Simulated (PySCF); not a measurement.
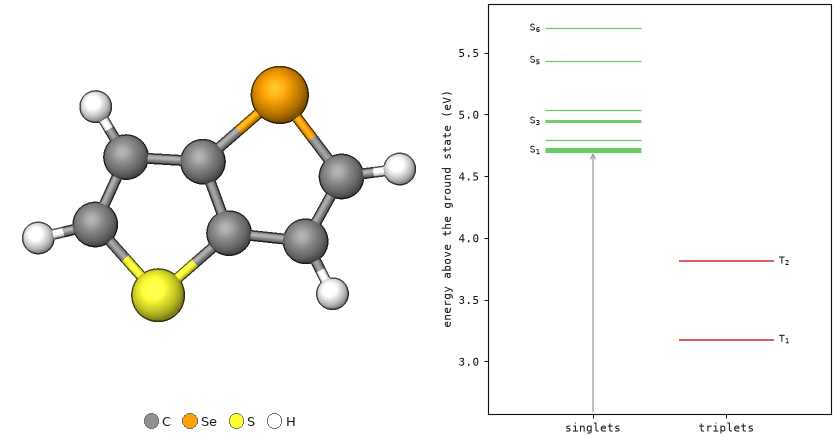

State diagram of C₆H₄SSe, SMILES c1cc2[se]ccc2s1. Vertical TDDFT excitations, PBE0/def2-SVPD, PySCF 2.14.0, at a GFN2-xTB geometry (no frequency check), gas phase. Triplets in the Tamm-Dancoff approximation; only the lowest 6 singlets and 2 triplets were computed. Thicker singlet lines are brighter; the arrow marks the brightest. S0, at zero, lies below the range drawn.

What is the vertical gap between S1 and T1?

1.53 eV: S1 at 4.71 eV, T1 at 3.18 eV.

How many of the triplet levels drawn lie below S1?

2 of 2 (T1 3.18 eV, T2 3.81 eV; S1 4.71 eV).

What are the energy, strength and character of the state that the arrow marks?

S1 at 4.71 eV (263 nm), f = 0.227, mainly HOMO → LUMO (87 %).

Note: the tight-binding geometry is rougher than a DFT one and adds to the error; spin-orbit coupling is left out, and with Se it can shift these levels and split any degenerate set; core orbitals are frozen in the response.

Run time: the TDDFT PBE0/def2-SVPD run behind this (12 atoms in its input) took 32 s of wall time on one thread of Arm Neoverse V2, with a peak memory of 0.86 GiB. The host was shared, so the time is rough.
